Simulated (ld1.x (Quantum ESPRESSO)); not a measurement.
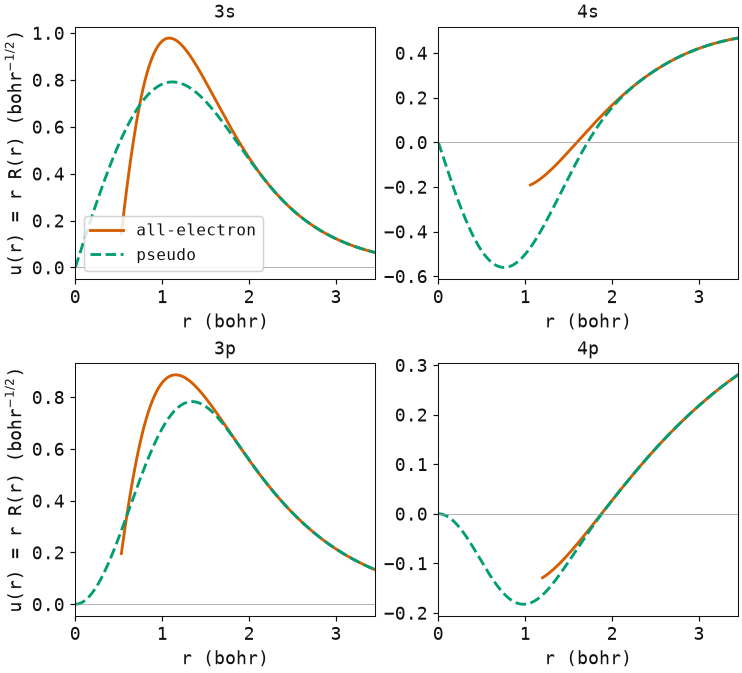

Fig. 1: Partial waves u(r) = r R(r), all-electron (solid) and pseudo (dashed). The innermost oscillations of some all-electron curves aren't drawn. Reference configuration 3s2 3p6 4s1 4p0.

- Matching radii: 3s at 2.55 bohr; 4s at 2.55 bohr; 3p at 2.20 bohr; 4p at 2.20 bohr. The curves merge smoothly, so the plot gives these only roughly.
- Nodes of the pseudo-waves: 3s has no node; 4s has a node at about 1.7 bohr; 3p has no node; 4p has a node at about 1.9 bohr. A node in 4s and 4p is allowed, since a lower shell of the same l is also in the valence. The potential isn't sound: its overlap operator has a negative eigenvalue, -0.42. The s channel couldn't be tested for ghost states or cutoffs, since the overlap operator isn't positive definite there.

# Pseudopotential generation, with input and output: K

System: potassium (K, Z = 19), core [Ne], reference valence 3s2 3p6 4s1 4p0, valence charge 9.
Method: ultrasoft potential, LDA (PZ), non-relativistic, made with ld1.x (Quantum ESPRESSO) 7.5.

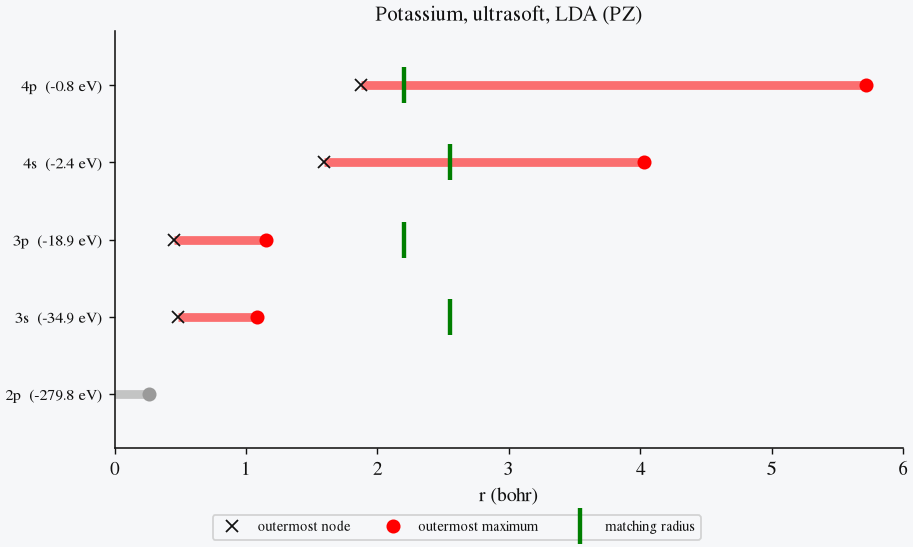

Fig. 2: Outer shells of the all-electron reference atom: each bar runs from the outermost node (or the nucleus) to the outermost maximum of u(r); the tick is the radius chosen for the pseudo-wave. Shells without a tick have no pseudo-wave of their own. Levels, nodes and maxima are from ld1.x, non-relativistic.

- Radii against the shells: 3s: 2.55 bohr, outside the maximum; 3p: 2.20 bohr, outside the maximum; 4s: 2.55 bohr, between node and maximum; 4p: 2.20 bohr, between node and maximum.

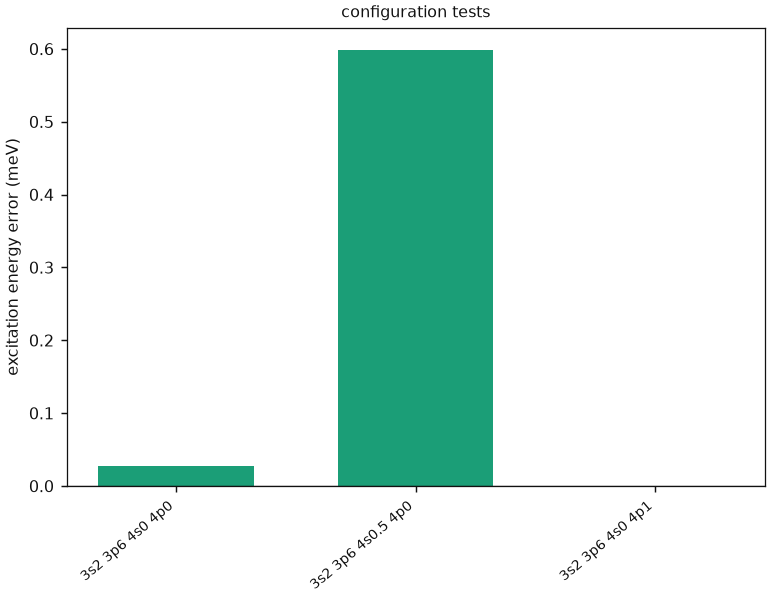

Fig. 3: Errors, all-electron minus pseudo, of the energies of valence configurations relative to the unpolarised reference 3s2 3p6 4s1 4p0. Not all tests gave a result: test run stopped at test 4 of 7 (negative rho).

- Worst configuration: 3s2 3p6 4s0.5 4p0 (charge +0.5): the error is +0.6 meV on an all-electron energy of +1.70 eV relative to the reference, or 0.035 %.
- Errors in meV: 3s2 3p6 4s0 4p0: 0.0; 3s2 3p6 4s0.5 4p0: +0.6; 3s2 3p6 4s0 4p1: 0.0.
- Configurations within 10 meV and within 50 meV: 3 and 3 of 3.

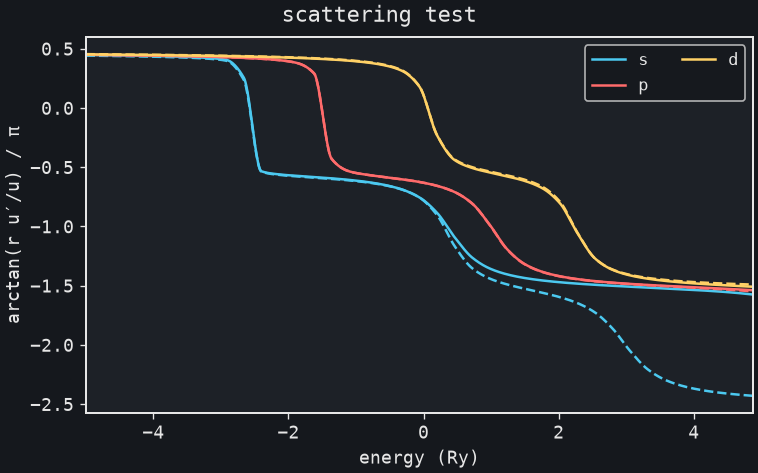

Fig. 4: Unwrapped phase arctan(r u′/u) in units of π against energy, all-electron (solid) and pseudo (dashed); the pseudo phase is matched to the all-electron one at the reference energy. Here u = r R(r). A near-vertical step is a level narrower than the spacing of the points behind the curves.

- First channel to depart above its reference energy: the s channel: its phase error passes 0.05 rad 0.4 Ry above its reference energy, against 4.5 Ry for d.
- Range over which the phases agree within 0.05 rad: s: between about -2.6 and 0.2 Ry; p: over the whole range drawn; d: up to about 4.6 Ry.

Input and output of the run follow.

### The input
```
 &input
   title='K', zed=19., rel=0, dft='PZ', iswitch=3,
   config='[Ar] 3d-2 4s1 4p0',
   nld=3, rlderiv=2.90, eminld=-5.0, emaxld=5.0, deld=0.02
 /
 &inputp
   pseudotype=3, tm=.true., lloc=-1, rcloc=2.50,
   nlcc=.false.,
   which_augfun='PSQ', rmatch_augfun=1.85,
   file_pseudopw='K.UPF', file_wfcaegen='ae.wfc', file_wfcncgen='nc.wfc', file_beta='beta', file_chi='chi', file_wfcusgen='us.wfc'
 /
6
3S  1  0   2.00   0.00  1.90  2.55  0.0
4S  2  0   1.00   0.00  1.90  2.55  0.0
3P  2  1   6.00   0.00  2.00  2.20  0.0
4P  3  1   0.00   0.00  2.00  2.20  0.0
3D  3  2  -2.00   0.10  2.05  2.65  0.0
3D  3  2  -2.00   2.50  2.05  2.65  0.0
 &test
   configts(1)='3s2 3p6 4s1 4p0'
 /
```

### Input of the test run
```
 &input
   title='K', zed=19., rel=0, dft='PZ', iswitch=2,
   config='[Ar] 3d-2 4s1 4p0'
 /
 &test
   file_pseudo='K.UPF', nconf=8,
   configts(1)='3s2 3p6 4s1 4p0',
   configts(2)='3s2 3p6 4s0 4p0',
   configts(3)='3s2 3p6 4s0.5 4p0',
   configts(4)='3s2 3p6 4s0 4p1',
   configts(5)='3s1 3p6 4s1 4p0',
   configts(6)='3s2 3p5 4s1 4p0',
   configts(7)='3s2 3p6 4s1 4p0', lsdts(7)=1,
   configts(8)='3s2 3p6 4s0.5 4p0', lsdts(8)=1
 /
```

Command:
```bash
ld1.x < K.in > K.out
```

### The program's output
```
     Program LD1 v.7.5
     --------------------------- All-electron run ----------------------------

     K

     atomic number is 19.00
     dft =PZ   lsd =0 sic =0 latt =0  beta=0.20 tr2=1.0E-14
     Exchange-correlation= PZ
                           (   1   1   0   0   0   0   0)
     mesh =1165 r(mesh) = 100.03909 a.u. xmin = -7.00 dx = 0.01250
     1 Ry =  13.60569312 eV

     n l     nl                  e(Ry)          e(Ha)          e(eV)
     1 0     1S 1( 2.00)      -256.8316      -128.4158     -3494.3722
     2 0     2S 1( 2.00)       -25.6781       -12.8390      -349.3681
     2 1     2P 1( 6.00)       -20.5679       -10.2840      -279.8408
     3 0     3S 1( 2.00)        -2.5629        -1.2815       -34.8701
     3 1     3P 1( 6.00)        -1.3868        -0.6934       -18.8689
     4 0     4S 1( 1.00)        -0.1779        -0.0890        -2.4207
     4 1     4P 1( 0.00)        -0.0622        -0.0311        -0.8464

     final scf error:  4.3E-15 reached in  26 iterations

     Etot =   -1196.382975 Ry,    -598.191488 Ha,  -16277.619619 eV

     Ekin =    1194.338574 Ry,     597.169287 Ha,   16249.804127 eV
     Encl =   -2842.184400 Ry,   -1421.092200 Ha,  -38669.888747 eV
     Eh   =     514.743565 Ry,     257.371783 Ha,    7003.442987 eV
     Exc  =     -63.280715 Ry,     -31.640357 Ha,    -860.977986 eV

     normalization and overlap integrals

     s(1S/1S) =  1.000000  <r> =   0.0817  <r2> =    0.0090  r(max) =   0.0540
     s(2S/2S) =  1.000000  <r> =   0.3914  <r2> =    0.1816  r(max) =   0.3224
     s(2P/2P) =  1.000000  <r> =   0.3520  <r2> =    0.1536  r(max) =   0.2640
     s(3S/3S) =  1.000000  <r> =   1.2770  <r2> =    1.8923  r(max) =   1.0839
     s(3P/3P) =  1.000000  <r> =   1.4389  <r2> =    2.4686  r(max) =   1.1538
     s(4S/4S) =  1.000000  <r> =   4.9186  <r2> =   27.9841  r(max) =   4.0272
     s(4P/4P) =  1.000000  <r> =   6.9340  <r2> =   55.9343  r(max) =   5.7148

     ------------------------ End of All-electron run ------------------------

     --------------------- Generating US pseudopotential ---------------------

      Generating local potential from pseudized AE potential:
      Matching radius rcloc =   2.5000

      Local pseudo, rcloc= 2.473 Estimated cut-off energy=     4.02 Ry
      Wfc-us  3S rcutus= 2.536  Estimated cut-off energy=     8.70 Ry
      Wfc-us  4S rcutus= 2.536  Estimated cut-off energy=    18.04 Ry
      Wfc-us  3P rcutus= 2.183  Estimated cut-off energy=    17.35 Ry
      Wfc-us  4P rcutus= 2.183  Estimated cut-off energy=    31.22 Ry
      Wfc-us  3D rcutus= 2.666  Estimated cut-off energy=    15.67 Ry
      Wfc-us  3D rcutus= 2.666  Estimated cut-off energy=    15.30 Ry

     Q pseudized with Bessel functions
     Expected ecutrho=     115.1487 due to l1=  2   l2=  2

     ------------------- End of pseudopotential generation -------------------

     --------------------------- All-electron run ----------------------------

     K

     atomic number is 19.00
     dft =PZ   lsd =0 sic =0 latt =0  beta=0.20 tr2=1.0E-14
     Exchange-correlation= PZ
                           (   1   1   0   0   0   0   0)
     mesh =1165 r(mesh) = 100.03909 a.u. xmin = -7.00 dx = 0.01250
     1 Ry =  13.60569312 eV

     n l     nl                  e(Ry)          e(Ha)          e(eV)
     1 0     1S 1( 2.00)      -256.8316      -128.4158     -3494.3722
     2 0     2S 1( 2.00)       -25.6781       -12.8390      -349.3681
     2 1     2P 1( 6.00)       -20.5679       -10.2840      -279.8408
     3 0     3S 1( 2.00)        -2.5629        -1.2815       -34.8701
     3 1     3P 1( 6.00)        -1.3868        -0.6934       -18.8689
     4 0     4S 1( 1.00)        -0.1779        -0.0890        -2.4207
     4 1     4P 1( 0.00)        -0.0622        -0.0311        -0.8464

     final scf error:  4.3E-15 reached in  26 iterations

     Etot =   -1196.382975 Ry,    -598.191488 Ha,  -16277.619619 eV

     Ekin =    1194.338574 Ry,     597.169287 Ha,   16249.804127 eV
     Encl =   -2842.184400 Ry,   -1421.092200 Ha,  -38669.888747 eV
     Eh   =     514.743565 Ry,     257.371783 Ha,    7003.442987 eV
     Exc  =     -63.280715 Ry,     -31.640357 Ha,    -860.977986 eV

     normalization and overlap integrals

     s(1S/1S) =  1.000000  <r> =   0.0817  <r2> =    0.0090  r(max) =   0.0540
     s(2S/2S) =  1.000000  <r> =   0.3914  <r2> =    0.1816  r(max) =   0.3224
     s(2P/2P) =  1.000000  <r> =   0.3520  <r2> =    0.1536  r(max) =   0.2640
     s(3S/3S) =  1.000000  <r> =   1.2770  <r2> =    1.8923  r(max) =   1.0839
     s(3P/3P) =  1.000000  <r> =   1.4389  <r2> =    2.4686  r(max) =   1.1538
     s(4S/4S) =  1.000000  <r> =   4.9186  <r2> =   27.9841  r(max) =   4.0272
     s(4P/4P) =  1.000000  <r> =   6.9340  <r2> =   55.9343  r(max) =   5.7148

     ------------------------ End of All-electron run ------------------------

     Computing logarithmic derivative in   2.89166
     Computing logarithmic derivative in   2.89166
     Computing the partial wave expansion
     R is outside the sphere for l=    0 j= 0.00
     R is outside the sphere for l=    0 j= 0.00
     R is outside the sphere for l=    1 j= 0.00
     R is outside the sphere for l=    1 j= 0.00
     R is outside the sphere for l=    2 j= 0.00
     R is outside the sphere for l=    2 j= 0.00

     ---------------------- Testing the pseudopotential ----------------------

     K

     atomic number is 19.00   valence charge is  9.00
     dft =PZ   lsd =0 sic =0 latt =0  beta=0.20 tr2=1.0E-14
     mesh =1165 r(mesh) = 100.03909 xmin = -7.00 dx = 0.01250

     n l     nl             e AE (Ry)        e PS (Ry)    De AE-PS (Ry)
     1 0     3S   1( 2.00)       -2.56290       -2.56290       -0.00000
     2 1     3P   1( 6.00)       -1.38684       -1.38684       -0.00000
     2 0     4S   1( 1.00)       -0.17792       -0.17792       -0.00000
     3 1     4P   1( 0.00)       -0.06221       -0.06221        0.00000

     eps = 1.4E-16  iter =  1

     Etot =   -1196.382975 Ry,    -598.191488 Ha,  -16277.619619 eV
     Etotps =   -56.199675 Ry,     -28.099837 Ha,    -764.635530 eV

     Ekin =      14.479073 Ry,       7.239537 Ha,     196.997828 eV
     Encl =    -102.398930 Ry,     -51.199465 Ha,   -1393.208420 eV
     Ehrt =      45.120307 Ry,      22.560154 Ha,     613.893057 eV
     Ecxc =      -8.231342 Ry,      -4.115671 Ha,    -111.993119 eV
     Epseu=      -5.168783 Ry,      -2.584392 Ha,     -70.324877 eV

     ---------------------- End of pseudopotential test ----------------------
```

### Output of the test run (extracts)
```
     ---------------------- Testing the pseudopotential ----------------------

     K

     atomic number is 19.00   valence charge is  9.00
     dft =PZ   lsd =0 sic =0 latt =0  beta=0.20 tr2=1.0E-14
     mesh =1165 r(mesh) = 100.03909 xmin = -7.00 dx = 0.01250

     n l     nl             e AE (Ry)        e PS (Ry)    De AE-PS (Ry)
     1 0     3S   1( 2.00)       -2.56290       -2.56290       -0.00000
     2 1     3P   1( 6.00)       -1.38684       -1.38684       -0.00000
     2 0     4S   1( 1.00)       -0.17792       -0.17792       -0.00000
     3 1     4P   1( 0.00)       -0.06221       -0.06221        0.00000

     eps = 1.4E-16  iter =  1

     Etot =   -1196.382975 Ry,    -598.191488 Ha,  -16277.619618 eV
     Etotps =   -56.199675 Ry,     -28.099837 Ha,    -764.635530 eV

     Ekin =      14.479073 Ry,       7.239537 Ha,     196.997828 eV
     Encl =    -102.398930 Ry,     -51.199465 Ha,   -1393.208420 eV
     Ehrt =      45.120307 Ry,      22.560154 Ha,     613.893057 eV
     Ecxc =      -8.231342 Ry,      -4.115671 Ha,    -111.993119 eV
     Epseu=      -5.168783 Ry,      -2.584392 Ha,     -70.324877 eV

     ---------------------- End of pseudopotential test ----------------------

     ---------------------- Testing the pseudopotential ----------------------

     K

     atomic number is 19.00   valence charge is  9.00
     dft =PZ   lsd =0 sic =0 latt =0  beta=0.20 tr2=1.0E-14
     mesh =1165 r(mesh) = 100.03909 xmin = -7.00 dx = 0.01250

     n l     nl             e AE (Ry)        e PS (Ry)    De AE-PS (Ry)
     1 0     3S   1( 2.00)       -3.01548       -3.01525       -0.00022
     2 1     3P   1( 6.00)       -1.83622       -1.83597       -0.00025
     2 0     4S   1( 0.00)       -0.44778       -0.44890        0.00111
     3 1     4P   1( 0.00)       -0.26757       -0.26758        0.00001

     eps = 4.6E-15  iter = 16

     Etot =   -1196.060505 Ry,    -598.030253 Ha,  -16273.232194 eV
     Etotps =   -55.877207 Ry,     -27.938604 Ha,    -760.248137 eV
     dEtot_ae =       0.322470 Ry
     dEtot_ps =       0.322467 Ry,   Delta E=       0.000002 Ry

     Ekin =      13.554996 Ry,       6.777498 Ha,     184.425113 eV
     Encl =     -98.312873 Ry,     -49.156437 Ha,   -1337.614780 eV
     Ehrt =      41.311298 Ry,      20.655649 Ha,     562.068848 eV
     Ecxc =      -8.014570 Ry,      -4.007285 Ha,    -109.043786 eV
     Epseu=      -4.416058 Ry,      -2.208029 Ha,     -60.083532 eV

     ---------------------- End of pseudopotential test ----------------------

     ---------------------- Testing the pseudopotential ----------------------

     K

     atomic number is 19.00   valence charge is  9.00
     dft =PZ   lsd =0 sic =0 latt =0  beta=0.20 tr2=1.0E-14
     mesh =1165 r(mesh) = 100.03909 xmin = -7.00 dx = 0.01250

     n l     nl             e AE (Ry)        e PS (Ry)    De AE-PS (Ry)
     1 0     3S   1( 2.00)       -2.77376       -2.77268       -0.00108
     2 1     3P   1( 6.00)       -1.59657       -1.59560       -0.00097
     2 0     4S   1( 0.50)       -0.32419       -0.32403       -0.00016
     3 1     4P   1( 0.00)       -0.18158       -0.18141       -0.00017

     eps = 2.0E-15  iter = 10

     Etot =   -1196.257820 Ry,    -598.128910 Ha,  -16275.916791 eV
     Etotps =   -56.074564 Ry,     -28.037282 Ha,    -762.933306 eV
     dEtot_ae =       0.125155 Ry
     dEtot_ps =       0.125111 Ry,   Delta E=       0.000044 Ry

     Ekin =      14.156026 Ry,       7.078013 Ha,     192.602544 eV
     Encl =    -100.506508 Ry,     -50.253254 Ha,   -1367.460703 eV
     Ehrt =      43.306378 Ry,      21.653189 Ha,     589.213289 eV
     Ecxc =      -8.122616 Ry,      -4.061308 Ha,    -110.513826 eV
     Epseu=      -4.907843 Ry,      -2.453922 Ha,     -66.774612 eV

     ---------------------- End of pseudopotential test ----------------------

     ---------------------- Testing the pseudopotential ----------------------

     K

     atomic number is 19.00   valence charge is  9.00
     dft =PZ   lsd =0 sic =0 latt =0  beta=0.20 tr2=1.0E-14
     mesh =1165 r(mesh) = 100.03909 xmin = -7.00 dx = 0.01250

     n l     nl             e AE (Ry)        e PS (Ry)    De AE-PS (Ry)
     1 0     3S   1( 2.00)       -2.67184       -2.67151       -0.00033
     2 1     3P   1( 6.00)       -1.49401       -1.49381       -0.00021
     2 0     4S   1( 0.00)       -0.22572       -0.22579        0.00007
     3 1     4P   1( 1.00)       -0.10366       -0.10366       -0.00000

     eps = 2.9E-15  iter =  7

     Etot =   -1196.264544 Ry,    -598.132272 Ha,  -16276.008283 eV
     Etotps =   -56.081244 Ry,     -28.040622 Ha,    -763.024201 eV
     dEtot_ae =       0.118431 Ry
     dEtot_ps =       0.118431 Ry,   Delta E=       0.000000 Ry

     Ekin =      13.797150 Ry,       6.898575 Ha,     187.719783 eV
     Encl =    -101.412526 Ry,     -50.706263 Ha,   -1379.787710 eV
     Ehrt =      44.197446 Ry,      22.098723 Ha,     601.336883 eV
     Ecxc =      -8.165470 Ry,      -4.082735 Ha,    -111.096875 eV
     Epseu=      -4.497844 Ry,      -2.248922 Ha,     -61.196281 eV

     ---------------------- End of pseudopotential test ----------------------
```

### Key numbers

- outcome: generated, but the overlap operator is not positive, so unusable
- configuration tests: test run stopped at test 4 of 7 (negative rho)
- lowest eigenvalue of the overlap operator S in a Bessel basis (separate test): -0.42 (s channel); it is negative, so in a basis up to 400 Ry S is not positive definite
- density cutoff estimated by the generator: 115 Ry
- largest excitation error among the tests solved: +0.6 meV (all-electron minus pseudo) for 3s2 3p6 4s0.5 4p0
- range over which the phases arctan(r u′/u) at the test radius agree within 0.05 rad (a looser test near the poles than one of phase shifts): s: between about -2.6 and 0.2 Ry; p: over the whole range computed; d: up to about 4.6 Ry
- hardware: 1 CPU thread, shared host
- wall time: 0.98 s

### Remarks

The scattering phases part by more than π/2 and stay apart in s from about 3.0 Ry: a level there is either far displaced or one that only the pseudo-atom has. The s channel couldn't be tested for ghost states or cutoffs, since the overlap operator isn't positive definite there.
